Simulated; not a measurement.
## Geometry relaxation of C5H15Al (part 1 of 2)

- system: C5H15Al
- method: RKS PBE/6-31G*

It belongs to a series of runs on one base structure; here: end point B relaxed. Figures and captions count atoms from 1; the log counts them from 0 in places.

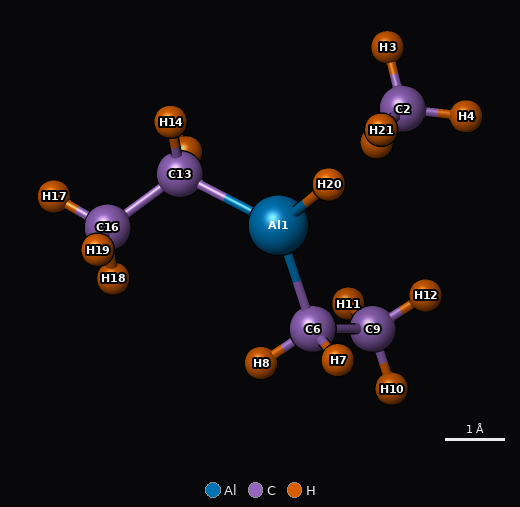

Fig. 1: The input geometry (ball-and-stick view, seen at a tilt; atoms are numbered from 1 in the order of the input). Sticks mark near contacts. Bond lengths as drawn: Al–C 1.99 Å, Al–H 1.58 Å, C–C 1.54 Å and C–H 1.10 to 1.11 Å.

The input
```yaml
crystal:
  periodic: [false, false, false]
  atoms:
    - { symbol: Al, position_ang: [0.114555, -0.851664, -0.483079] }
    - { symbol: C, position_ang: [-0.035036, -0.148955, 2.603751] }
    - { symbol: H, position_ang: [-1.017384, -0.052645, 3.089613] }
    - { symbol: H, position_ang: [0.747695, -0.300112, 3.362929] }
    - { symbol: H, position_ang: [0.185415, 0.779622, 2.049461] }
    - { symbol: C, position_ang: [1.911443, -0.18988, -1.031324] }
    - { symbol: H, position_ang: [2.54743, -1.083889, -1.189017] }
    - { symbol: H, position_ang: [1.832935, 0.300078, -2.021753] }
    - { symbol: C, position_ang: [2.625606, 0.761834, -0.047192] }
    - { symbol: H, position_ang: [3.644723, 1.013497, -0.396705] }
    - { symbol: H, position_ang: [2.080744, 1.716321, 0.065814] }
    - { symbol: H, position_ang: [2.730582, 0.323817, 0.962173] }
    - { symbol: C, position_ang: [-1.592252, -0.043556, -1.125783] }
    - { symbol: H, position_ang: [-2.430998, -0.684511, -0.79263] }
    - { symbol: H, position_ang: [-1.756351, 0.933751, -0.629301] }
    - { symbol: C, position_ang: [-1.658784, 0.155748, -2.65624] }
    - { symbol: H, position_ang: [-2.631417, 0.574794, -2.976671] }
    - { symbol: H, position_ang: [-0.873991, 0.845044, -3.016219] }
    - { symbol: H, position_ang: [-1.528253, -0.795521, -3.205233] }
    - { symbol: H, position_ang: [0.042883, -2.139672, 0.421471] }
    - { symbol: H, position_ang: [-0.046446, -1.031001, 1.928835] }
basis:
  gaussian: { orbitals: "6-31G*" }
hamiltonian:
  xc: pbe
relax:
  f_tol: 0.03
  max_steps: 50
output:
  orbitals: {}
```

Hardware: 4 threads of Arm Neoverse V2, 24 GiB of memory available, shared host.

Command:
```bash
dft run input.yaml --threads 4 --pin off --max-ram 5120MiB --backend cpu --events-out ev --progress --plain --runs-dir out
```

What the program printed
```
The last accepted step is kept in [file] (removed where the run ends without a failure and the disk answers)
Engine: dft, aarch64-unknown-linux-gnu
Functional definition: PBE
  parameter kappa = 0.804
  parameter beta = 0.06672455060314922
  exchange = pbe_x(kappa = kappa, mu = beta*pi^2/3)
  correlation = pbe_c(beta = beta)
1715 factors; their error is unknown
mean field evaluation 1: about -11993.7432 eV, gradient 9.1e1 eV
mean field evaluation 2: about -11959.6275 eV, gradient 1.4e2 eV
mean field evaluation 4: about -12013.9981 eV, gradient 7.6e0 eV
mean field evaluation 8: about -12014.1416 eV, gradient 4.5e-1 eV
mean field evaluation 16: about -12014.0402 eV, gradient 4.1e-3 eV
mean field -12014.04020559 eV, -441.5078341465 hartree, gradient 3.7e-5 eV, S^2 0.000000; 0 other end points of the search recorded, 0 dependent functions left out
the calculation of the forces begins
reference -12014.04024576 eV, -441.5078356227 hartree; 29, 29 occupied and 95, 95 virtual orbitals, 1715 factors
relax step   1: F+E_penalty+E_count = -12014.04020559 eV  Δ(F+E_penalty+E_count) = +0.000e0 eV  max|allowed force component| = 6.534e-1 eV/Å  Δτ_max = 0.0000 Å  (29 SCF iters, accepted)
these checks for a lower state are left out or cut short: starts, cluster_reference, orbital_swaps, neighbouring_geometries, increment
1715 factors; their error is unknown
mean field -12014.12112805 eV, -441.5108079921 hartree, gradient 2.1e-5 eV, S^2 0.000000; 0 other end points of the search recorded, 0 dependent functions left out
[... from here on the field's lines of each further geometry are left out, up to the last ...]
relax step   2: F+E_penalty+E_count = -12014.12112805 eV  Δ(F+E_penalty+E_count) = -8.092e-2 eV  max|allowed force component| = 1.451e-1 eV/Å  Δτ_max = 0.1948 Å  (27 SCF iters, accepted)
relax step   3: F+E_penalty+E_count = -12014.14044681 eV  Δ(F+E_penalty+E_count) = -1.932e-2 eV  max|allowed force component| = 1.584e-1 eV/Å  Δτ_max = 0.1147 Å  (28 SCF iters, accepted)
relax step   4: F+E_penalty+E_count = -12014.14766307 eV  Δ(F+E_penalty+E_count) = -7.216e-3 eV  max|allowed force component| = 2.739e-1 eV/Å  Δτ_max = 0.1999 Å  (27 SCF iters, accepted)
relax step   5: F+E_penalty+E_count = -12014.15977882 eV  Δ(F+E_penalty+E_count) = -1.212e-2 eV  max|allowed force component| = 9.039e-2 eV/Å  Δτ_max = 0.2000 Å  (27 SCF iters, accepted)
relax step   6: F+E_penalty+E_count = -12014.16209205 eV  Δ(F+E_penalty+E_count) = -2.313e-3 eV  max|allowed force component| = 9.033e-2 eV/Å  Δτ_max = 0.1145 Å  (27 SCF iters, accepted)
relax step   7: F+E_penalty+E_count = -12014.12417630 eV  Δ(F+E_penalty+E_count) = +3.792e-2 eV  max|allowed force component| = 9.686e-1 eV/Å  Δτ_max = 0.1952 Å  (27 SCF iters, rejected (line search))
relax step   8: F+E_penalty+E_count = -12014.16339609 eV  Δ(F+E_penalty+E_count) = -1.304e-3 eV  max|allowed force component| = 1.008e-2 eV/Å  Δτ_max = 0.0425 Å  (28 SCF iters, accepted)
relax step   9: F+E_penalty+E_count = -12014.16384290 eV  Δ(F+E_penalty+E_count) = -4.468e-4 eV  max|allowed force component| = 9.432e-2 eV/Å  Δτ_max = 0.0982 Å  (27 SCF iters, accepted)
relax step  10: F+E_penalty+E_count = -12014.16448765 eV  Δ(F+E_penalty+E_count) = -6.448e-4 eV  max|allowed force component| = 3.419e-2 eV/Å  Δτ_max = 0.0111 Å  (29 SCF iters, accepted)
relax step  11: F+E_penalty+E_count = -12014.16524355 eV  Δ(F+E_penalty+E_count) = -7.559e-4 eV  max|allowed force component| = 6.607e-3 eV/Å  Δτ_max = 0.0402 Å  (28 SCF iters, accepted)
relax step  12: F+E_penalty+E_count = -12014.16142530 eV  Δ(F+E_penalty+E_count) = +3.818e-3 eV  max|allowed force component| = 3.662e-1 eV/Å  Δτ_max = 0.1992 Å  (27 SCF iters, rejected (line search))
relax step  13: F+E_penalty+E_count = -12014.16623792 eV  Δ(F+E_penalty+E_count) = -9.944e-4 eV  max|allowed force component| = 9.215e-2 eV/Å  Δτ_max = 0.0975 Å  (27 SCF iters, accepted)
relax step  14: F+E_penalty+E_count = -12014.16570037 eV  Δ(F+E_penalty+E_count) = +5.376e-4 eV  max|allowed force component| = 2.025e-1 eV/Å  Δτ_max = 0.0918 Å  (27 SCF iters, rejected (line search))
relax step  15: F+E_penalty+E_count = -12014.16765601 eV  Δ(F+E_penalty+E_count) = -1.418e-3 eV  max|allowed force component| = 2.881e-2 eV/Å  Δτ_max = 0.0448 Å  (28 SCF iters, accepted)
relax step  16: F+E_penalty+E_count = -12014.16890573 eV  Δ(F+E_penalty+E_count) = -1.250e-3 eV  max|allowed force component| = 3.317e-2 eV/Å  Δτ_max = 0.0488 Å  (27 SCF iters, accepted)
relax step  17: F+E_penalty+E_count = -12014.17106033 eV  Δ(F+E_penalty+E_count) = -2.155e-3 eV  max|allowed force component| = 5.644e-2 eV/Å  Δτ_max = 0.0736 Å  (27 SCF iters, accepted)
relax step  18: F+E_penalty+E_count = -12014.17163145 eV  Δ(F+E_penalty+E_count) = -5.711e-4 eV  max|allowed force component| = 2.085e-1 eV/Å  Δτ_max = 0.1099 Å  (27 SCF iters, accepted)
relax step  19: F+E_penalty+E_count = -12014.17454566 eV  Δ(F+E_penalty+E_count) = -2.914e-3 eV  max|allowed force component| = 9.931e-2 eV/Å  Δτ_max = 0.0254 Å  (29 SCF iters, accepted)
relax step  20: F+E_penalty+E_count = -12014.17694431 eV  Δ(F+E_penalty+E_count) = -2.399e-3 eV  max|allowed force component| = 3.997e-2 eV/Å  Δτ_max = 0.0517 Å  (28 SCF iters, accepted)
relax step  21: F+E_penalty+E_count = -12014.18105719 eV  Δ(F+E_penalty+E_count) = -4.113e-3 eV  max|allowed force component| = 1.612e-1 eV/Å  Δτ_max = 0.1650 Å  (28 SCF iters, accepted)
relax step  22: F+E_penalty+E_count = -12014.18384589 eV  Δ(F+E_penalty+E_count) = -2.789e-3 eV  max|allowed force component| = 1.855e-1 eV/Å  Δτ_max = 0.0867 Å  (27 SCF iters, accepted)
relax step  23: F+E_penalty+E_count = -12014.18849328 eV  Δ(F+E_penalty+E_count) = -4.647e-3 eV  max|allowed force component| = 1.575e-1 eV/Å  Δτ_max = 0.0836 Å  (27 SCF iters, accepted)
relax step  24: F+E_penalty+E_count = -12014.19393374 eV  Δ(F+E_penalty+E_count) = -5.440e-3 eV  max|allowed force component| = 1.896e-1 eV/Å  Δτ_max = 0.1354 Å  (27 SCF iters, accepted)
relax step  25: F+E_penalty+E_count = -12014.19777525 eV  Δ(F+E_penalty+E_count) = -3.842e-3 eV  max|allowed force component| = 2.237e-1 eV/Å  Δτ_max = 0.1150 Å  (27 SCF iters, accepted)
relax step  26: F+E_penalty+E_count = -12014.19919401 eV  Δ(F+E_penalty+E_count) = -1.419e-3 eV  max|allowed force component| = 2.493e-1 eV/Å  Δτ_max = 0.1094 Å  (27 SCF iters, accepted)
relax step  27: F+E_penalty+E_count = -12014.20522446 eV  Δ(F+E_penalty+E_count) = -6.030e-3 eV  max|allowed force component| = 1.886e-1 eV/Å  Δτ_max = 0.0742 Å  (28 SCF iters, accepted)
relax step  28: F+E_penalty+E_count = -12014.20876498 eV  Δ(F+E_penalty+E_count) = -3.541e-3 eV  max|allowed force component| = 4.723e-2 eV/Å  Δτ_max = 0.0619 Å  (28 SCF iters, accepted)
relax step  29: F+E_penalty+E_count = -12014.21128450 eV  Δ(F+E_penalty+E_count) = -2.520e-3 eV  max|allowed force component| = 6.223e-2 eV/Å  Δτ_max = 0.1095 Å  (27 SCF iters, accepted)
relax step  30: F+E_penalty+E_count = -12014.21219364 eV  Δ(F+E_penalty+E_count) = -9.091e-4 eV  max|allowed force component| = 1.244e-1 eV/Å  Δτ_max = 0.1080 Å  (27 SCF iters, accepted)
relax step  31: F+E_penalty+E_count = -12014.21357111 eV  Δ(F+E_penalty+E_count) = -1.377e-3 eV  max|allowed force component| = 3.728e-2 eV/Å  Δτ_max = 0.0108 Å  (30 SCF iters, accepted)
the calculation of the forces begins
reference -12014.21427117 eV, -441.5142309387 hartree; 29, 29 occupied and 95, 95 virtual orbitals, 1715 factors
relax step  32: F+E_penalty+E_count = -12014.21423010 eV  Δ(F+E_penalty+E_count) = -6.590e-4 eV  max|allowed force component| = 1.267e-2 eV/Å  Δτ_max = 0.0434 Å  (28 SCF iters, accepted)
1715 factors; their error is unknown
mean field evaluation 256: about -12014.2142 eV, gradient 4.1e-4 eV
```

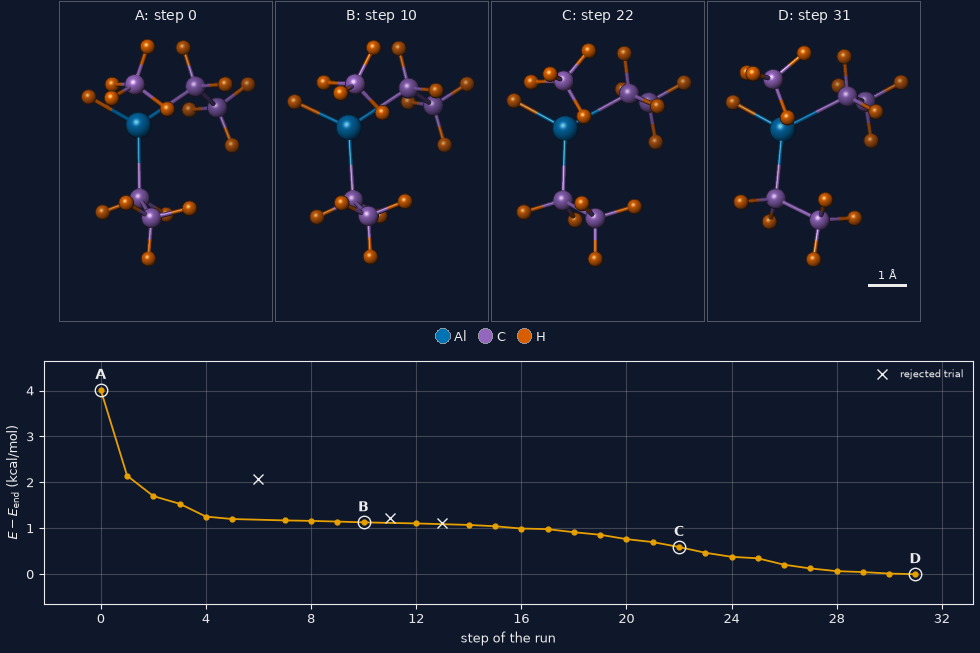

Fig. 2: Frames of the relaxation (ball-and-stick view, seen at an oblique angle) above the curves, on which the letters mark them (the first geometry is step 0 here and step 1 in the log).

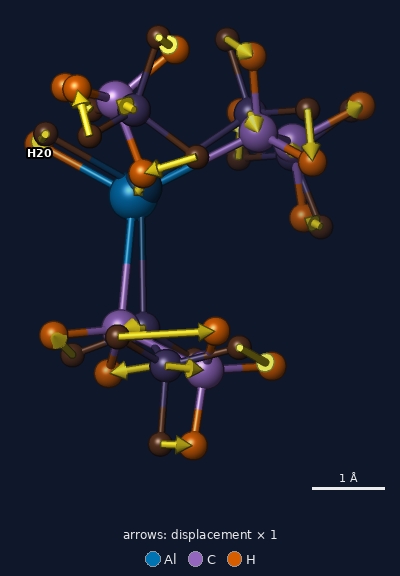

Fig. 3: Start (faint) and end (solid) with the displacements as yellow arrows, at true length (ball-and-stick view, seen at an oblique angle). The two geometries are laid on each other by the best rigid fit. After 31 geometry steps the energy has fallen by 4.01 kcal/mol. The largest force component goes from 0.65 to 0.013 eV/Å. The line search rejected the trial steps at points 6, 11, 13 (counted from 0) and went back. The largest move after the best rigid fit is that of H12, 1.39 Å. By element the largest moves are H 1.39 Å, C 0.60 Å, Al 0.17 Å. Among the contacts that change: Al1–H20 1.576 → 1.619 Å, Al1–C13 1.995 → 1.990 Å. Among the angles that change: Al1–C6–H8 109.2° → 106.1°, Al1–C13–C16 114.1° → 111.9°, Al1–C6–H7 106.8° → 108.9°. (Atoms are counted from 1 in the order of the input.)

```
mean field -12014.21423010 eV, -441.5142294292 hartree, gradient 3.7e-5 eV, S^2 0.000000; 1 other end points of the search recorded, 0 dependent functions left out
the calculation of the forces begins
reference -12014.21427117 eV, -441.5142309387 hartree; 29, 29 occupied and 95, 95 virtual orbitals, 1715 factors
Total energy: -12014.21427117 eV, -441.5142309387 hartree
Atom 0 at     0.229627    -0.938281    -0.567437 Å, force     0.000952    -0.003733    -0.004851 eV/Å
Atom 1 at    -0.120576    -0.553371     2.451207 Å, force     0.000117    -0.001745     0.000030 eV/Å
Atom 2 at    -1.084728    -0.024715     2.452828 Å, force     0.005890    -0.002787     0.002013 eV/Å
Atom 3 at     0.207820    -0.742525     3.484731 Å, force    -0.003898     0.000916    -0.001111 eV/Å
Atom 4 at     0.643590     0.071423     1.957808 Å, force    -0.003295    -0.004671    -0.000928 eV/Å
Atom 5 at     2.128297    -0.351467    -0.652154 Å, force     0.007603     0.009142     0.001362 eV/Å
Atom 6 at     2.725169    -0.962952     0.054004 Å, force    -0.006100     0.004628    -0.003916 eV/Å
Atom 7 at     2.500142    -0.657444    -1.654088 Å, force    -0.002885     0.001416     0.008972 eV/Å
Atom 8 at     2.414940     1.147317    -0.436350 Å, force    -0.006196    -0.008892     0.002356 eV/Å
Atom 9 at     3.486543     1.393046    -0.561553 Å, force    -0.004901     0.004369     0.001401 eV/Å
Atom 10 at     1.850489     1.778738    -1.146071 Å, force     0.008374    -0.006103     0.005396 eV/Å
Atom 11 at     2.128141     1.478486     0.579330 Å, force     0.002521    -0.001733    -0.012669 eV/Å
Atom 12 at    -1.303257     0.283711    -0.908474 Å, force     0.000052     0.001896    -0.001139 eV/Å
Atom 13 at    -2.152048     0.002687    -0.255115 Å, force     0.001401     0.000405     0.000711 eV/Å
Atom 14 at    -1.042057     1.324657    -0.638440 Å, force    -0.000169     0.001319    -0.000261 eV/Å
Atom 15 at    -1.762806     0.232868    -2.384786 Å, force     0.000123    -0.001401     0.001140 eV/Å
```

Run time: the PBE/6-31G* relaxation behind this (21 atoms in its input) took 63 s (wall time) on 4 threads of Arm Neoverse V2. The machine was shared, and the program was a development build.
